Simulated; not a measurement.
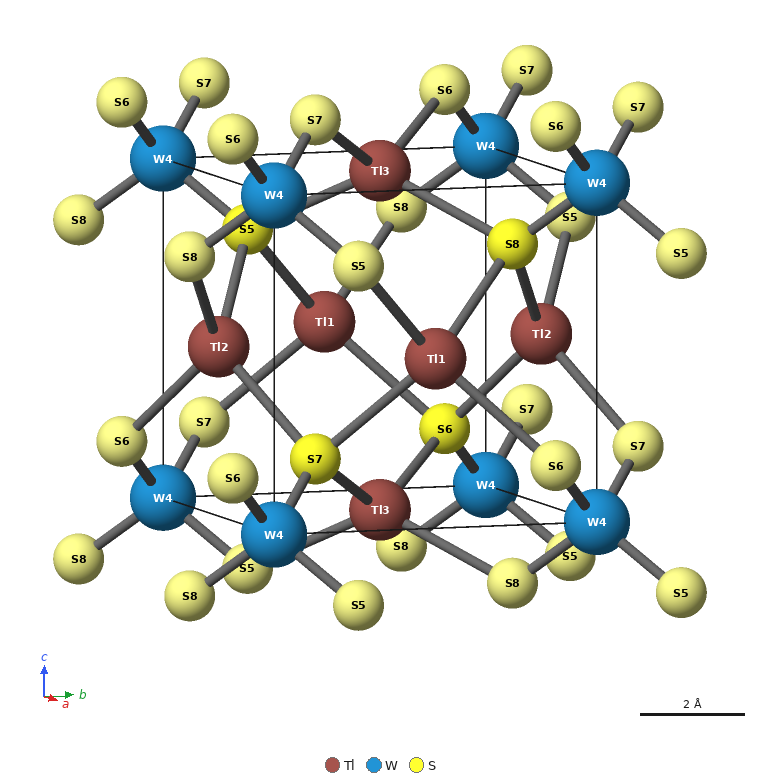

*The structure as given in the input (ball-and-stick view of the cell of the calculation, seen slightly off an axis; neighbours outside the cell are drawn fainter; atoms are numbered from 1 in the order of the input). An atom can appear more than once, as a periodic image.*

Near neighbours in the periodic cell (some may lie outside the picture): Tl has 4 S at 3.13 Å; W has 4 S at 2.23 Å; S has 3 Tl at 3.13 Å and 1 W at 2.23 Å.

Tl3WS4: band-structure calculation

Tl3WS4 (P-43m, 8 atoms in the cell), computed with DFT PBE, scalar-relativistic, plane waves, PAW, no spin polarisation.

The structure was made by a generator, so it may or may not be a known phase. Figures and captions count atoms from 1; the log counts them from 0 in places.

The input:
```yaml
crystal:
  lattice:
    - [6.6112620364, 0.0, 0.0]
    - [0.0, 6.6112620364, 0.0]
    - [0.0, 0.0, 6.6112620364]
  atoms:
    - { symbol: Tl, position: [0.0, 0.5, 0.5] }
    - { symbol: Tl, position: [0.5, 0.0, 0.5] }
    - { symbol: Tl, position: [0.5, 0.5, 0.0] }
    - { symbol: W, position: [0.0, 0.0, 0.0] }
    - { symbol: S, position: [0.1945756324, 0.1945756324, 0.8054243676] }
    - { symbol: S, position: [0.1945756324, 0.8054243676, 0.1945756324] }
    - { symbol: S, position: [0.8054243676, 0.1945756324, 0.1945756324] }
    - { symbol: S, position: [0.8054243676, 0.8054243676, 0.8054243676] }
basis:
  ecutwfc: 420
kpoints:
  mp_grid: { grid: [6, 6, 6] }
  band_path:
    path:
      - [[0.0, 0.0, 0.0], [0.0, 0.5, 0.0], [0.5, 0.5, 0.0], [0.0, 0.0, 0.0], [0.5, 0.5, 0.5], [0.0, 0.5, 0.0]]
      - [[0.5, 0.5, 0.5], [0.5, 0.5, 0.0]]
    npoints: 14
hamiltonian:
  xc: pbe
scf:
  occupations: { method: gaussian, width: 0.1 }
  n_extra_bands: 20
output:
  forces: true
  stress: true
  eigenvalues: true
  populations: true
  dos: { projected: true, de: 0.02, nscf_kmesh: { grid: [8, 8, 8] } }
  bader: true
  write_density: true
  write_potential: true
  elf: true
  volumetric_format: npy
```

Hardware: 1 thread of Arm Neoverse N1, 98 GiB of memory available, shared host.

Launch command:
```bash
dft run input.yaml --threads 1 --pin off --max-ram 2560MiB --backend cpu --events-out ev --progress --plain --runs-dir out
```

What the program printed:
```
scf.n_extra_bands = 20 over 39 filled bands (N_el = 77.0): the run solves 59 bands
Engine: dft, aarch64-unknown-linux-gnu
Pseudopotentials: kind: paw
Pseudopotential: Tl, paw, valence charge 13, recommended cutoff 420 eV (normal), Tl.paw
Pseudopotential: W, paw, valence charge 14, recommended cutoff 420 eV (normal), W.paw
Pseudopotential: S, paw, valence charge 6, recommended cutoff 420 eV (normal), S.paw
Functional definition: PBE
  parameter kappa = 0.804
  parameter beta = 0.06672455060314922
  exchange = pbe_x(kappa = kappa, mu = beta*pi^2/3)
  correlation = pbe_c(beta = beta)
Crystal: 8 atoms, lattice volume = 288.970 Å³
Basis set: ecut = 420 eV, 5695 PW (Γ), exchange–correlation on 90×90×90 points (8 copies of the dense FFT grid, shifted against one another)
Bands: 59, of which v1, the nominal top of the filled ones, is band 39 counted from 1 (38 counted from 0)
Symmetry: 24 space group operations
Space group: P-43m (ITA 215), of the structure as read, at distance tolerance 6.6e-5 Å
k-points: 20 of 216 (time reversal used)
Non-local potential: Tl, projectors of the file, l = 0: 2, l = 1: 2, l = 2: 2, l = 3: 1
Non-local potential: W, projectors of the file, l = 0: 3, l = 1: 2, l = 2: 2, l = 3: 1
Non-local potential: S, projectors of the file, l = 0: 2, l = 1: 2, l = 2: 2
PAW form: soft (Blöchl's): semilocal exchange-correlation on the pseudo side does not see the compensation charge
PAW one-centre angular grid: Tl, 590 points (default); XC on 64 Gauss nodes
PAW one-centre angular grid: W, 590 points (default); XC on 64 Gauss nodes
PAW one-centre angular grid: S, 110 points (default); XC on 64 Gauss nodes
Initial density: superposition of atomic densities (neutral atoms: chi_scale 0, normalization atom), corrected by the library's trained network
Initial wavefunctions: pseudopotential atomic-orbital guess
Functional: x = pbe(κ = 0.804, μ = 0.2195149727645171), c = pbe(β = 0.06672455060314922)
SCF iter   1: F=—  HF=-48328.368437 eV  |F-HF|=—  |Δ(HF+E_count)|=         —  Δρ=1.64e-3  dr2=2.19e-2  ethr=1.77e-3  ⟨swp⟩=6.9  Hψ=4980  notcnv=0  defer=56
preconditioner: auto → LDOS  [metal: Δε(μ)=0.025 eV  Ē_g=12.199 eV  σ=0.100 eV  W_gap=0.14  n_scr=56 (ndim 8)  ℏωp=18.1 eV  f_vac=0.152  D(μ)=5.80/eV (n_scr^D=32)  β→1.0]
SCF iter   2: F=—  HF=-48328.370424 eV  |F-HF|=—  |Δ(HF+E_count)|=   1.99e-3  Δρ=7.78e-4  dr2=3.86e-3  ethr=2.85e-5  ⟨swp⟩=2.4  Hψ=1957  notcnv=0  defer=83
SCF iter   3: F=—  HF=-48328.370451 eV  |F-HF|=—  |Δ(HF+E_count)|=   2.70e-5  Δρ=5.63e-4  dr2=2.29e-3  ethr=5.02e-6  ⟨swp⟩=2.0  Hψ=1629  notcnv=0  defer=83
SCF iter   4: F=—  HF=-48328.369952 eV  |F-HF|=—  |Δ(HF+E_count)|=   4.99e-4  Δρ=1.46e-4  dr2=2.44e-4  ethr=2.97e-6  ⟨swp⟩=3.0  Hψ=1737  notcnv=0  defer=83
SCF iter   5: F=—  HF=-48328.370010 eV  |F-HF|=—  |Δ(HF+E_count)|=   5.79e-5  Δρ=4.88e-5  dr2=7.22e-6  ethr=3.17e-7  ⟨swp⟩=2.0  Hψ=1246  notcnv=0  defer=83
SCF iter   6: F=—  HF=-48328.369904 eV  |F-HF|=—  |Δ(HF+E_count)|=   1.06e-4  Δρ=1.95e-5  dr2=2.51e-6  ethr=9.37e-9  ⟨swp⟩=2.0  Hψ=1623  notcnv=0  defer=83
SCF iter   7: F=—  HF=-48328.369907 eV  |F-HF|=—  |Δ(HF+E_count)|=   2.84e-6  Δρ=9.80e-6  dr2=6.33e-7  ethr=3.26e-9  ⟨swp⟩=2.0  Hψ=1552  notcnv=0  defer=83
SCF iter   8: F=-48328.369908 eV  HF=-48328.369908 eV  |F-HF|=4.10e-8  |Δ(HF+E_count)|=   4.68e-7  Δρ=2.00e-6  dr2=3.80e-8  ethr=1.30e-10  ⟨swp⟩=14.8  Hψ=9301  notcnv=0
SCF 1 converged in 8 iterations: F = -48328.369908 eV  dr2 = 3.80e-8
  greatest PAW one-centre occupation: 1.000 electrons in one spin orbital (limit 2), on the W atom at site 3 (counted from 0), in its partial waves of l = 0
NSCF: frozen V_eff on 86 k-points
NSCF: frozen V_eff on 35 k-points
SCF converged after 8 iterations
Free energy (F): -48328.369908 eV
Harris-Foulkes:  -48328.369908 eV  (|F-HF|=4.10e-8)
Internal energy: -48328.341699 eV  (E = F + TS)
E sigma→0 (E₀):  -48328.355803 eV
Entropy (-TS):   -0.028209 eV (-3.526 meV/atom)
Fermi energy:    5.156862 eV
--- Per-component energies (eV) ---
  E_band       = -575.699903
  E_kinetic    = 1865.817124
  E_local      = -6172.794126  (includes V_loc(G=0)·N_el)
  E_nonlocal   = 1068.933200
  E_hartree    = 2312.200845
  E_xc         = -1343.634619
  E_vxc        = -1008.013587  (∫ρ·V_xc dr)
  E_paw        = -41450.615249  (= ΣΔE_a)
  E_vpaw       = -954.051172  (= ΣTr[D̂ρ^β])
  E_aug_tail   = 0.000051  (compensation charges beyond the density's cutoff)
  E_ewald      = -4608.248924
  E_smearing   = -0.028209  (= −TS)
  E_closure    = 0.000000  (closes the sum)
  Σ components = -48328.369908   (vs F -48328.369908, Δ=0.00e0)
--- Forces (eV/Å), atoms counted from 1 ---
  atom   1  Tl     0.00000000     0.00000000    -0.00000000
  atom   2  Tl    -0.00000000    -0.00000000     0.00000000
  atom   3  Tl    -0.00000000    -0.00000000     0.00000000
  atom   4  W     -0.00000000     0.00000000     0.00000000
  atom   5  S      0.00804231     0.00804231    -0.00804231
  atom   6  S      0.00804231    -0.00804231     0.00804231
  atom   7  S     -0.00804231     0.00804231     0.00804231
  atom   8  S     -0.00804231    -0.00804231    -0.00804231
  max |Σ_I F_I| component: 2.22e-16 eV/Å
--- Stress (GPa, compression-positive) ---
        0.020825      -0.000000      -0.000000
        0.000000       0.020825       0.000000
       -0.000000       0.000000       0.020825
  P = ⅓ Tr σ = 0.0208 GPa (0.208 kbar)
--- Band table (eV; the first three rows and the last of 20) ---
  k-point 0: bands = ["-70.0640", "-34.3710", "-34.3710", "-34.3710", "-8.4980", "-7.9083", "-7.9083", "-7.9083", "-6.7135", "-6.7030", "-6.7030", "-6.7030", "-6.7017", "-6.7017", "-6.6725", "-6.6725", "-6.6725", "-6.6418", "-6.6418", "-6.6083", "-6.5467", "-6.5467", "-6.5467", "-1.7568", "-1.2695", "-1.2695", "0.4737", "0.4737", "0.4737", "1.3851", "1.5630", "1.5630", "1.8893", "1.8893", "1.8893", "2.1689", "2.1689", "2.1689", "6.2909", "6.2909", "6.2909", "6.3245", "6.3245", "6.7936", "6.7936", "6.7936", "8.2778", "8.2778", "8.2778", "8.8898", "9.1395", "9.1395", "9.1395", "10.0647", "11.1593", "11.1593", "12.8682", "13.3580", "13.3580"]
  k-point 1: bands = ["-70.0640", "-34.3710", "-34.3710", "-34.3710", "-8.4838", "-7.9206", "-7.9085", "-7.9085", "-6.7171", "-6.7061", "-6.7024", "-6.7024", "-6.7015", "-6.6956", "-6.6752", "-6.6752", "-6.6725", "-6.6417", "-6.6397", "-6.6101", "-6.5546", "-6.5442", "-6.5442", "-1.7214", "-1.2963", "-1.2295", "0.4421", "0.4900", "0.4900", "1.1430", "1.4251", "1.5842", "1.7679", "1.7679", "1.8752", "2.2800", "2.2800", "2.6885", "6.0526", "6.2103", "6.2242", "6.2242", "6.3771", "6.8436", "6.8436", "6.8486", "7.8123", "8.4354", "8.4354", "9.0151", "9.0151", "9.2484", "9.3582", "10.5940", "11.0058", "11.1859", "12.6311", "13.0918", "13.0918"]
  k-point 2: bands = ["-70.0640", "-34.3710", "-34.3710", "-34.3710", "-8.4530", "-7.9477", "-7.9091", "-7.9091", "-6.7205", "-6.7122", "-6.7012", "-6.7008", "-6.7008", "-6.6871", "-6.6808", "-6.6808", "-6.6727", "-6.6417", "-6.6344", "-6.6149", "-6.5703", "-6.5393", "-6.5393", "-1.6282", "-1.3730", "-1.1371", "0.3882", "0.5266", "0.5266", "0.6883", "1.4857", "1.6039", "1.6039", "1.6105", "1.8775", "2.4229", "2.4229", "3.4345", "5.4564", "6.0371", "6.0371", "6.1435", "6.4487", "6.9519", "7.0978", "7.0978", "7.1854", "8.5498", "8.5498", "8.8797", "8.8797", "9.7528", "10.0661", "10.6350", "11.2660", "11.6076", "12.2084", "12.5209", "12.5209"]
  k-point 19: bands = ["-70.0640", "-34.3710", "-34.3710", "-34.3710", "-8.4289", "-7.9204", "-7.9204", "-7.9204", "-6.7185", "-6.7185", "-6.7185", "-6.7022", "-6.7022", "-6.7022", "-6.6565", "-6.6565", "-6.6260", "-6.6260", "-6.6260", "-6.6226", "-6.6226", "-6.6226", "-6.5054", "-1.3006", "-1.3006", "-1.3006", "-0.1673", "0.3894", "0.3894", "0.3894", "1.0081", "1.0081", "2.5783", "2.5783", "2.5783", "2.7027", "2.7027", "2.7027", "5.2342", "5.6807", "5.6807", "6.2048", "6.2048", "6.2048", "8.1131", "8.1131", "8.1131", "8.5705", "8.5705", "8.9365", "8.9365", "8.9365", "10.7120", "11.5062", "11.5062", "11.5062", "12.3535", "12.3535", "12.3535"]
--- Löwdin populations: 8 sites ---
  site symbol       q [e]
     0     Tl     12.8164
     1     Tl     12.8164
     2     Tl     12.8164
     3      W     13.2459
     4      S      6.2653
     5      S      6.2653
     6      S      6.2653
     7      S      6.2653
  spilling = 0.003168 (of n_electrons = 77.000000)
--- Bader charges: 8 sites ---
  site symbol  charge [e]  shift [e]
     0     Tl      0.5527     0.0000
     1     Tl      0.5527     0.0000
     2     Tl      0.5527     0.0000
     3      W      1.6261     0.0032
     4      S     -0.8210     0.0008
     5      S     -0.8210     0.0008
     6      S     -0.8210     0.0008
     7      S     -0.8210     0.0008
  estimated error of the sums over rays = 5.4e-4 e
```

File populations.tsv:
```
# site	symbol	l	j	q
# orbitals = lowdin
# n_electrons = 77.000000
# spilling = 0.003168
0	Tl	0_6S	-	1.915923
0	Tl	1_6P	-	0.906456
0	Tl	2_5D	-	9.993972
1	Tl	0_6S	-	1.915923
1	Tl	1_6P	-	0.906456
1	Tl	2_5D	-	9.993972
2	Tl	0_6S	-	1.915923
2	Tl	1_6P	-	0.906456
2	Tl	2_5D	-	9.993972
3	W	0_5S	-	1.970615
3	W	0_6S	-	0.605909
3	W	1_5P	-	5.977471
3	W	2_5D	-	4.691885
4	S	0_3S	-	1.756882
4	S	1_3P	-	4.508409
5	S	0_3S	-	1.756882
5	S	1_3P	-	4.508409
6	S	0_3S	-	1.756882
6	S	1_3P	-	4.508409
7	S	0_3S	-	1.756882
7	S	1_3P	-	4.508409
```

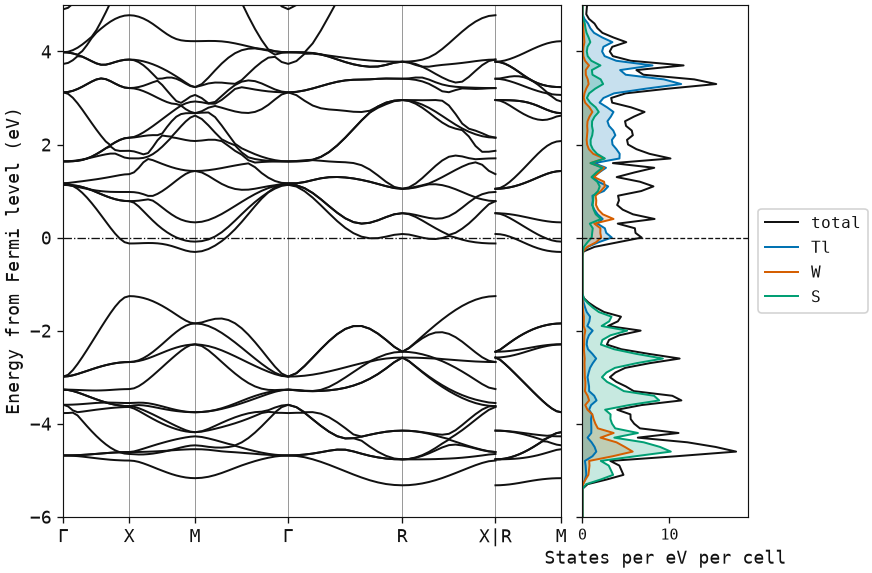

*Band structure along Γ–X–M–Γ–R–X|R–M and density of states (projected on Löwdin-orthogonalised atomic shells), with energies from the Fermi level.*

Bands cross the Fermi level: a metal at this level of theory.

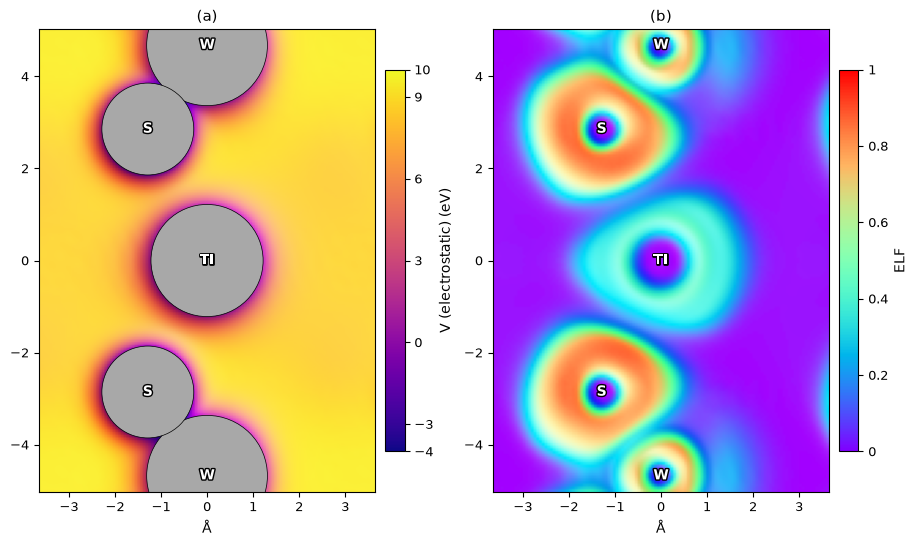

*(a) electrostatic potential (local pseudopotential plus Hartree) felt by an electron; (b) electron localisation function on the (11̄0) plane of the conventional cell. Grey discs, where drawn, cover atomic cores.*

The section cuts through Tl, W and S sites. W–S (2.23 Å): the ELF is about 0.50 at the midpoint. Tl–S (3.13 Å): the ELF peaks at about 0.90 in the valence shell of S, 0.8 Å from its nucleus, and drops to about 0.15 between the two atoms; no shared pair; the contact is polar. The strong features right at W lie inside the PAW spheres (semicore, d or f shells) and say nothing about bonding. Outside the cores the potential energy rises away from the atoms and is highest about 2.3 Å from the nearest atoms; outside the discs it spans about 13 eV, and its zero is arbitrary. Core electrons are frozen (PAW), so the fields are smoothed inside the atomic spheres.

Summary:

| quantity | value |
| --- | --- |
| outcome | converged |
| space group (tolerance 0.01 Å) | P-43m (215) |
| electrons treated | 77 |
| free energy | −48328.3699 eV |
| Fermi energy | 5.157 eV |
| gap on the k-point mesh | none (metallic) |
| pressure | 0.02 GPa |
| largest force (length of the vector) | 0.014 eV/Å |
| wall time | 6.8 min |
| peak memory | 1 GiB |

Notes:

Spin–orbit coupling is left out, which matters for Tl and W. The cell holds an odd number of electrons but the run has no spin polarisation, so a band is left half filled.
